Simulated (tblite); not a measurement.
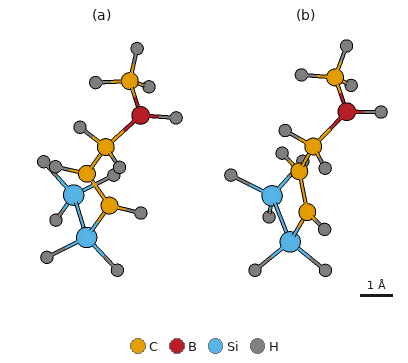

The structure of C$_{4}$H$_{13}$BSi$_{2}$ before (left) and after (right) a relaxation, at one scale.

A ball-and-stick model, seen from a free direction.

Level of theory: tblite, GFN2-xTB geometry optimisation, gas phase. 

Describe what moved and what it gained.

The energy falls by 0.316 eV in 172 geometry steps. The largest move after the best rigid fit is that of an H atom, 1.01 Å. Largest moves by element: H 1.01 Å, C 0.33 Å, Si 0.18 Å, B 0.14 Å. Among the contacts that change: Si–Si 2.236 → 2.307 Å, C–Si 1.845 → 1.879 Å, C–H 1.121 → 1.095 Å, B–C 1.589 → 1.570 Å. Bond angles that change, for instance: H–Si–H 110.1° → 105.1°, C–C–C 120.4° → 125.3°, B–C–H 110.1° → 114.9°. Among other motions, groups turn about C–Si by about 45°, C–C by about 40°.

The GFN2-xTB geometry optimisation behind this (20 atoms in its input) needed 1.4 s (wall time) on one thread of Arm Neoverse V1, with a peak memory of 0.18 GiB. The host was shared with other jobs, which can slow a run.
